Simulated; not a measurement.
SnGeH6

The calculation's input:

```
crystal:
  lattice:
    - [3.2453899339, 0.0, 0.0]
    - [0.0, 3.2453899339, 0.0]
    - [0.0, 0.0, 6.1370282756]
  atoms:
    - { symbol: Sn, position: [0.0, 0.0, 0.5] }
    - { symbol: Ge, position: [0.0, 0.0, 0.0] }
    - { symbol: H, position: [0.5, 0.5, 0.0] }
    - { symbol: H, position: [0.5, 0.5, 0.5] }
    - { symbol: H, position: [0.5, 0.0, 0.1896754803] }
    - { symbol: H, position: [0.5, 0.0, 0.8103245197] }
    - { symbol: H, position: [0.0, 0.5, 0.1896754803] }
    - { symbol: H, position: [0.0, 0.5, 0.8103245197] }
kpoints:
  mp_grid: { grid: [8, 8, 6] }
  band_path:
    path:
      - [0.0, 0.0, 0.0]
      - [0.0, 0.5, 0.0]
      - [0.5, 0.5, 0.0]
      - [0.0, 0.0, 0.5]
      - [0.0, 0.5, 0.5]
      - [0.5, 0.5, 0.5]
    npoints: 1
hamiltonian:
  xc: r2scan
  dispersion: rvv10
scf:
  occupations: { method: fermi_dirac, width: 0.03 }
  n_extra_bands: 6
output:
  forces: true
  stress: true
  eigenvalues: true
  write_density: true
  write_potential: true
  elf: true
  volumetric_format: npy
```

Launched as:

```sh
dft run input.yaml --threads 4 --pin off --max-ram 4608MiB --backend cpu --events-out ev --progress --plain --runs-dir out
```

Below, planes, directions and counts refer to the conventional cell (a = 3.25 Å, b = 3.25 Å, c = 6.14 Å, α = 90.00°, β = 90.00°, γ = 90.00°).

Space group P4/mmm; a cell that goes back to a database of computed crystals (as listed there, or changed since), not necessarily the ambient phase; started from the TiAlNi6-123 prototype, which need not be the ambient phase.

These are results of an electronic-structure code, DFT, r2SCAN+rVV10, plane waves, PAW, not measurements.

Core electrons are frozen (PAW), and the valence fields are smoothed inside the atomic spheres.

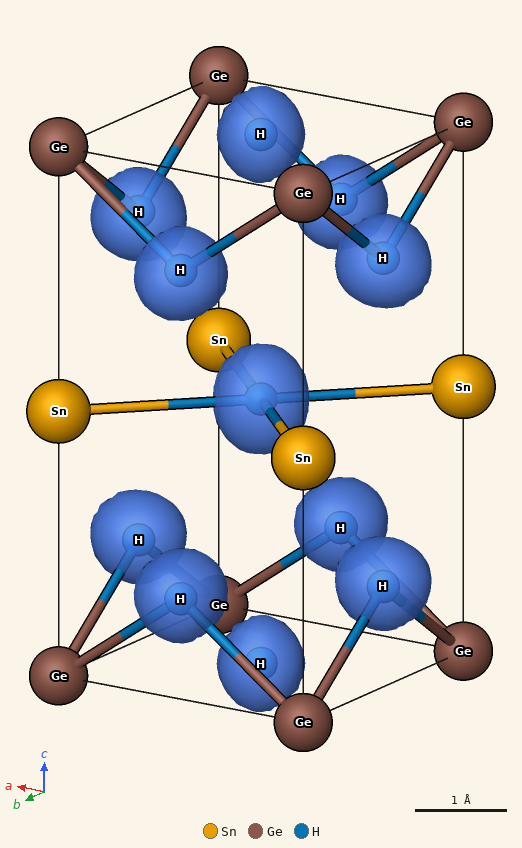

Figure 1. Isosurface of the electron localisation function at 0.9 (blue), seen at an oblique angle. Only the valence region is drawn (cores and ρ < 0.01 e/Å³ removed). Sticks mark near contacts.

**Describe the localisation domains.**

The surface consists of six regions around hydrogen nuclei, counted in one cell of 8 atoms. Regions shared between cells count once. Along the contacts the grid gives the following. Ge–H (2.00 Å): the ELF climbs to about 1 towards the hydrogen. Sn–H (2.29 Å): the ELF climbs to about 1 towards the hydrogen.

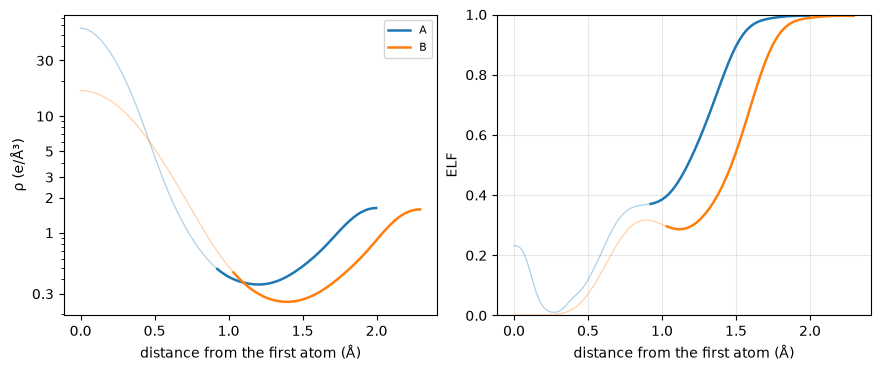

Figure 2. Valence charge density (pseudo) and electron localisation function along straight lines between neighbouring atoms. Thin, pale parts lie inside the atomic spheres.

**Which curve belongs to which contact (Ge–H and Sn–H)? The first atom named is at distance zero.**

Curve A: Ge–H (2.00 Å): ρ at the midpoint is about 0.42 e/Å³; the ELF climbs to about 1 towards the hydrogen. Curve B: Sn–H (2.29 Å): the density is about 0.33 e/Å³ at the midpoint; the ELF climbs to about 1 towards the hydrogen.

The r2SCAN+rVV10 single point behind this (8 atoms in its input) needed 6.4 s on 4 threads of Arm Neoverse V1, with a peak memory of 0.61 GiB. The host was shared with other jobs. The program was a development build.
